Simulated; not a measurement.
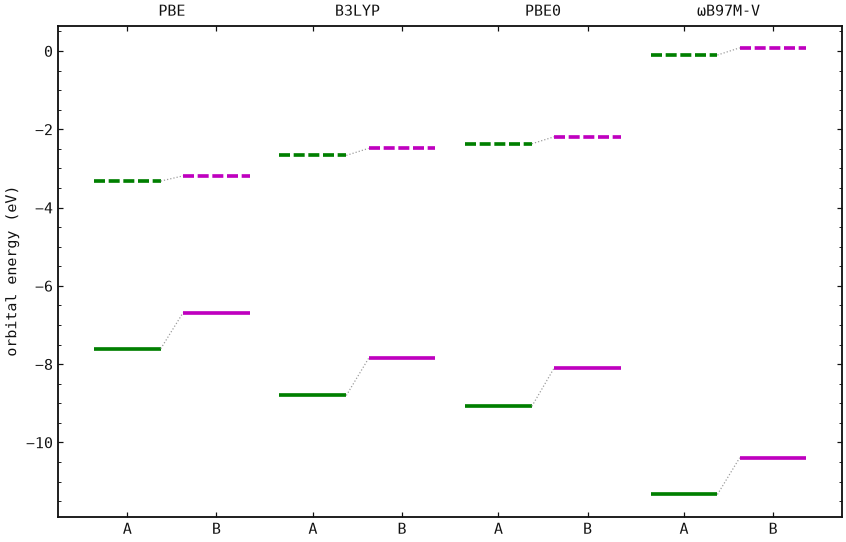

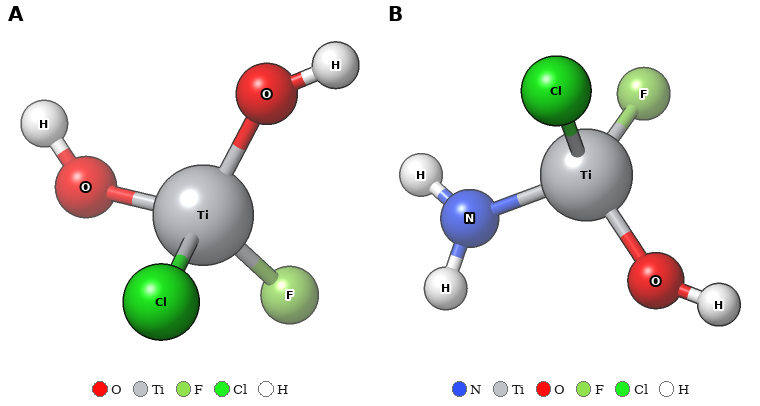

One change: A, TiH₂O₂ClF (SMILES [OH][Ti]([OH])([F])[Cl]), becomes B, TiNH₃OClF (SMILES [NH2][Ti@@]([OH])([F])[Cl]). OH on Ti is replaced by NH₂. HOMO (solid) and LUMO (dashed) computed in def2-TZVPP at PBE0-D4/def2-TZVP geometries, both minima by their frequencies, gas phase. Empty levels above zero depend strongly on the basis.

Question: What does the change do to HOMO and LUMO?

Answer: PBE: the HOMO rises by 0.92 eV, the LUMO rises by 0.13 eV, and the separation goes from 4.28 to 3.50 eV. B3LYP: the HOMO rises by 0.95 eV, the LUMO rises by 0.18 eV, and the separation goes from 6.14 to 5.37 eV. PBE0: the HOMO rises by 0.98 eV, the LUMO rises by 0.18 eV, and the separation goes from 6.71 to 5.91 eV. ωB97M-V: the HOMO rises by 0.94 eV, the LUMO rises by 0.18 eV, and the separation goes from 11.23 to 10.47 eV.

Question: Do the functionals agree on the effect?

Answer: They agree on the direction for both levels; the HOMO shift lies between 0.92 and 0.98 eV and the LUMO shift between 0.13 and 0.18 eV, while the separations themselves differ by up to 7.0 eV between functionals.
